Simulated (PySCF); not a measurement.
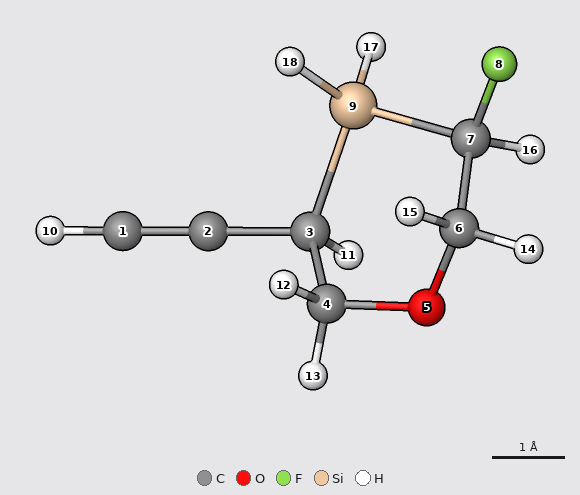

This is the input geometry for a relaxation of C6H9FOSi. Style: ball-and-stick. Shown at a tilt.

The start comes from GFN2-xTB. Its atoms were then displaced at random by about 0.01 Å.

All numbers below come from PBE0-D3(BJ)/def2-SVP geometry optimisation, gas phase in PySCF 2.14.0, density-fitted response routines.

```xyz
18

C     3.4273   -0.6072    0.5686
C     2.2524   -0.6719    0.2359
C     0.8503   -0.7284   -0.1625
C     0.6129    0.3401   -1.2338
O    -0.7634    0.3404   -1.6732
C    -1.6771    0.9100   -0.7554
C    -1.9379   -0.0242    0.4359
F    -2.8009    0.6290    1.3015
Si   -0.3111   -0.4633    1.3541
H     4.4138   -0.5277    0.8532
H     0.6736   -1.7127   -0.5903
H     0.8720    1.3320   -0.8469
H     1.1394    0.1386   -2.1384
H    -2.6084    1.0837   -1.3137
H    -1.3115    1.8614   -0.3759
H    -2.4896   -0.8933    0.0913
H    -0.4605   -1.6820    2.1167
H     0.0911    0.6878    2.1473
```

What does the optimiser find from here?

Answer. The energy falls by 23.6 kJ/mol in 9 geometry steps. The largest moves after the best rigid fit, 0.14 Å, are those of H16 and H17. Largest moves by element: H 0.14 Å, F 0.12 Å, C 0.07 Å, Si 0.06 Å, O 0.03 Å. Some distances before and after: Si9–H17 1.445 → 1.490 Å, C1–H10 1.030 → 1.074 Å, C4–O5 1.445 → 1.400 Å, C4–H13 1.066 → 1.100 Å. Bond angles that change, for instance: C2–C3–C4 108.2° → 112.6°, O5–C4–H13 102.3° → 106.6°, F8–C7–H16 105.0° → 108.4°.

The structure at the end:

```xyz
18

C     3.4067   -0.6606    0.6015
C     2.2515   -0.6996    0.2356
C     0.8620   -0.7024   -0.1773
C     0.5607    0.3638   -1.2525
O    -0.7807    0.3613   -1.6547
C    -1.6839    0.9079   -0.7342
C    -1.9512   -0.0455    0.4311
F    -2.8694    0.5374    1.2876
Si   -0.3043   -0.4271    1.3090
H     4.4308   -0.6309    0.9243
H     0.6079   -1.6888   -0.6069
H     0.8585    1.3628   -0.8759
H     1.1591    0.1573   -2.1526
H    -2.6244    1.1057   -1.2721
H    -1.3179    1.8776   -0.3391
H    -2.3936   -0.9726    0.0224
H    -0.3677   -1.6182    2.2025
H     0.1285    0.7837    2.0655
```

After the run, drawn alike:

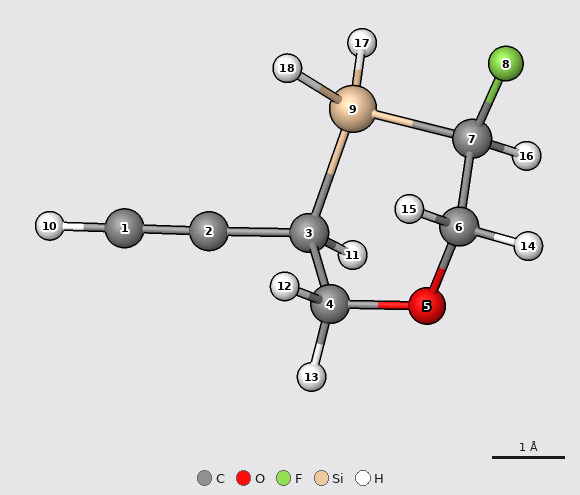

The PBE0-D3(BJ)/def2-SVP geometry optimisation behind this (18 atoms in its input) needed 2.6 min of wall time on one thread of Arm Neoverse V1, with a peak memory of 0.74 GiB. The host was shared with other jobs.
